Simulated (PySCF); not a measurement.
```xyz
15

C     2.8299    0.5182    0.2527
C     1.6418   -0.0508   -0.4409
C     0.7832   -0.9365    0.0830
P    -0.6709   -1.4753   -0.8675
C    -2.0305   -0.7263    0.2160
C    -2.0310    0.7195    0.1105
N    -1.9905    1.8727    0.0146
H     2.9397    0.1238    1.2730
H     2.7525    1.6165    0.3094
H     3.7526    0.2993   -0.3101
H     1.4622    0.3013   -1.4661
H     0.9374   -1.2998    1.1078
H    -0.8109   -2.7812   -0.3025
H    -2.9989   -1.1186   -0.1346
H    -1.9099   -1.0131    1.2724
```

Geometry: PBE0-D3(BJ)/def2-SVP.

These are results of B3LYP/def2-SVPD, SCF density, gas phase (PySCF 2.14.0), not measurements.

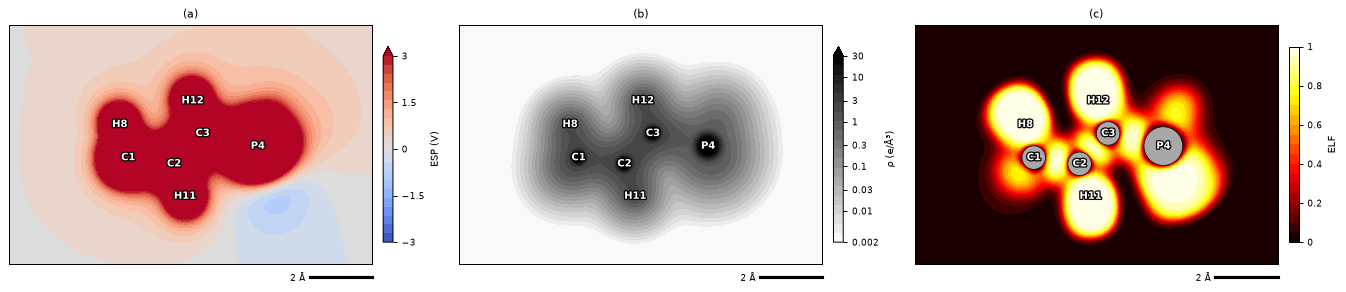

C₅H₈NP (SMILES C/C=C/PCC#N). (a) molecular electrostatic potential; (b) electron density; (c) electron localisation function on the plane of atoms P4, C3 and H12. Grey discs cover the atomic cores in the ELF map.

Question: Describe what can be read from this map.

Answer:
- The section cuts through C, P and H sites.
- C–C (1.34 Å): ρ is about 2.3 e/Å³ halfway; the ELF peaks at about 0.95 between the atoms: a multiple bond.
- C–P (1.82 Å): ρ at the midpoint is about 1.2 e/Å³; the ELF peaks at about 0.95 between the atoms (a covalent bond).
- C–H (1.10 Å): ρ at the midpoint is about 1.9 e/Å³; the ELF climbs to about 1 towards the hydrogen, as it does in any bond to H (a covalent bond by its length).
- The ELF also peaks beside P4, away from the bonds: lone-pair regions.
- Outside the dense part of the molecule the potential is most negative (−0.8 V) near P4.

Run time: the TDDFT B3LYP/def2-SVPD run behind this (15 atoms in its input) took 2.5 min of wall time on one thread of Arm Neoverse V2, with a peak memory of 0.87 GiB. The host was shared, so the time is rough.
